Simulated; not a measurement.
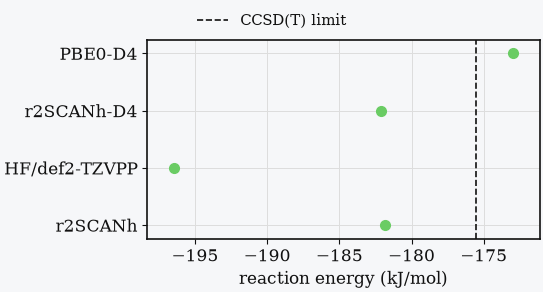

Electronic reaction energy of GaBH₂F₂ (F[BH][GaH][F]) + SiH₄O (O[SiH3]) → BSiH₄OF (FBO[SiH3]) + GaH₂F ([F][GaH2]) (SMILES in brackets) at several levels (functionals in def2-TZVPP unless a basis is named), isolated molecules at PBE0-D4 triple-zeta geometries, minima by their frequencies, no zero-point or thermal terms. The line is frozen-core CCSD(T) at the basis limit (MP2 extrapolated from triple and quadruple zeta, plus CCSD(T) less MP2 in a smaller set). No dispersion term is added to r2SCANh.

### What do zero-point energy and temperature add?

Zero-point change −3.4 kJ/mol; at 298.15 K and 1 bar the CCSD(T) limit plus thermal terms gives an enthalpy of reaction of −180.3 and a free energy of −174.9 kJ/mol (harmonic PBE0-D4 modes, ideal gas).

### Give the values.

| level | kJ/mol | less CCSD(T) limit |
| --- | --- | --- |
| PBE0-D4 | −173.0 | 2.5 |
| r2SCANh-D4 | −182.1 | −6.6 |
| HF/def2-TZVPP | −196.4 | −20.9 |
| r2SCANh | −181.9 | −6.4 |
| CCSD(T) limit | −175.5 | 0.0 |

Known limits of this run: no scalar relativity up to krypton; outer-core shells are correlated without core-valence functions, which makes the correlated values less sure; one conformer of each flexible molecule.
